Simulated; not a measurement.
## Electronic structure of ClH$_{6}$NSi$_{2}$···NH$_{3}$ in real space

The calculation's input:

```
crystal:
  periodic: [false, false, false]
  atoms:
    - { symbol: Si, position_ang: [-0.115064, 0.247652, -0.051851] }
    - { symbol: Cl, position_ang: [-0.130418, 0.628542, 2.040734] }
    - { symbol: Si, position_ang: [2.089373, 0.220562, -0.835282] }
    - { symbol: H, position_ang: [2.311383, -0.943875, -1.7138] }
    - { symbol: H, position_ang: [2.323901, 1.442883, -1.645104] }
    - { symbol: H, position_ang: [3.075792, 0.219696, 0.260143] }
    - { symbol: "N", position_ang: [-0.974678, 1.465735, -0.903525] }
    - { symbol: H, position_ang: [-1.966616, 1.54916, -0.816858] }
    - { symbol: H, position_ang: [-0.557151, 2.352469, -1.092131] }
    - { symbol: H, position_ang: [-0.89704, -0.984664, -0.195165] }
    - { symbol: "N", position_ang: [1.356082, -2.106649, 1.153517] }
    - { symbol: H, position_ang: [0.883928, -2.968172, 0.950648] }
    - { symbol: H, position_ang: [2.307529, -2.335278, 1.376408] }
    - { symbol: H, position_ang: [0.935179, -1.71746, 2.004268] }
basis:
  gaussian: { orbitals: "6-31G*" }
hamiltonian:
  xc: hf
relax:
  f_tol: 0.03
  max_steps: 50
output:
  orbitals: {}
```

Launched as:

```sh
dft run input.yaml --threads 2 --pin off --max-ram 3072MiB --backend cpu --events-out ev --progress --plain --runs-dir out
```

The fields are those of the relaxed geometry.

These are results of RHF/6-31G* in the program, not measurements.

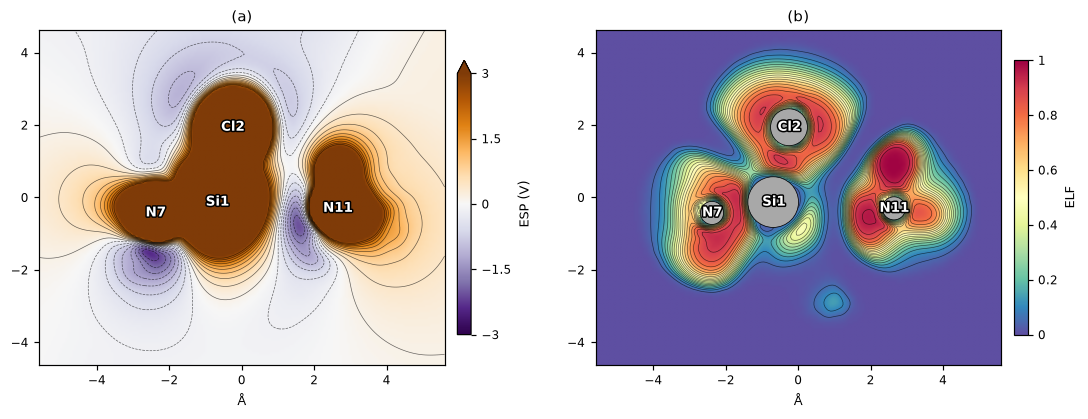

Figure 1. (a) electrostatic potential; (b) electron localisation function on the plane of atoms Cl2, Si1 and N7. Grey discs cover the atomic cores in the ELF map.

> Read the bonding off the picture.

The section cuts through Si, Cl and N sites. Si–N (1.72 Å): the ELF peaks at about 0.90 between the atoms, as expected for a shared but strongly polarised pair. Si–Cl (2.11 Å): the ELF peaks at about 0.90 between the atoms (a shared but strongly polarised pair). The ELF also peaks beside N7 and Cl2, away from the bonds: lone-pair regions. Outside the dense part of the complex the potential is most negative (−2.2 V) near N7.

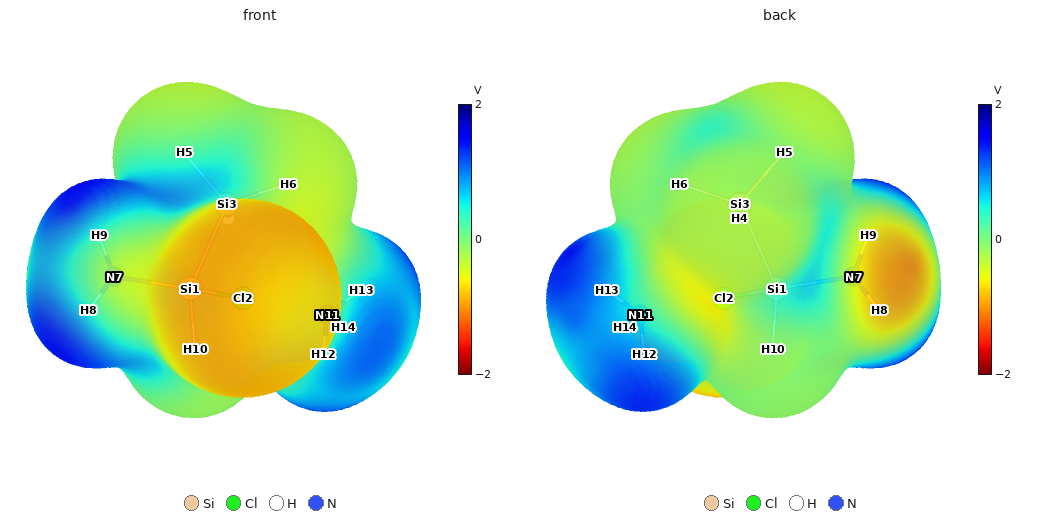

Figure 2. The electrostatic potential painted on the density surface at 0.001 e/bohr³, seen from the front and from behind; red is negative and blue positive.

> Which sites attract a positive test charge, and which a negative one?

A positive charge is drawn to the negative regions and a negative charge to the positive ones. The most negative region (about −1.0 V, or −23 kcal/mol for a unit charge) lies over N7, the most positive (about +1.5 V, or +35 kcal/mol for a unit charge) over H8, H9 and H13. N7 is a likely acceptor of a hydrogen bond.

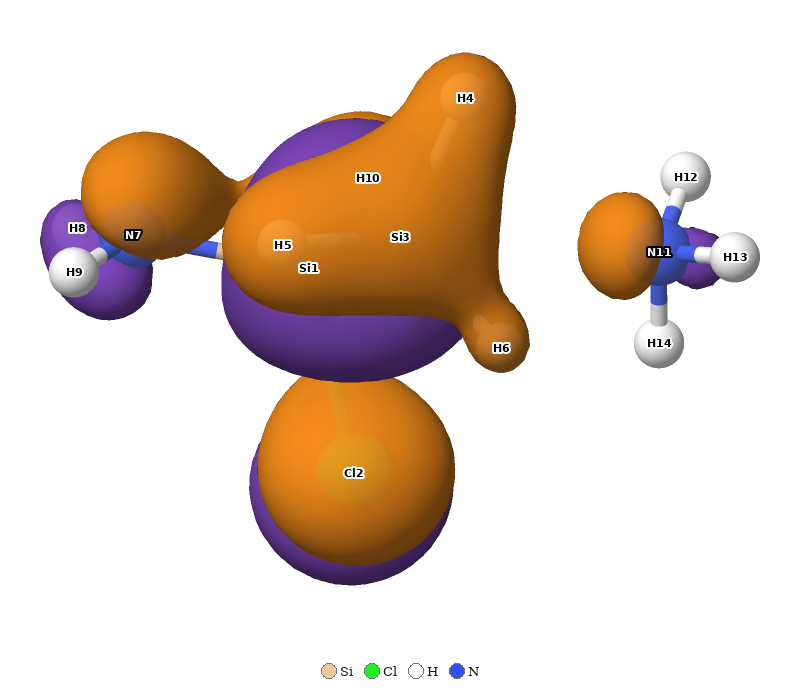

Figure 3. The HOMO at ±0.1 Å⁻³ᐟ² (orange and purple are the two phases), seen from one side.

> What is the character of this orbital?

By Hirshfeld shares it lies mainly on Si3 (about 30 %), Si1 (about 25 %) and Cl2 (about 25 %). Its energy is −10.49 eV.

Cost: the run behind this (14 atoms in its input) took 12 s of wall time on 2 threads of Intel Xeon 6975P-C (Granite Rapids), with a peak memory of 0.25 GiB. The host was shared, and the program was a development build.
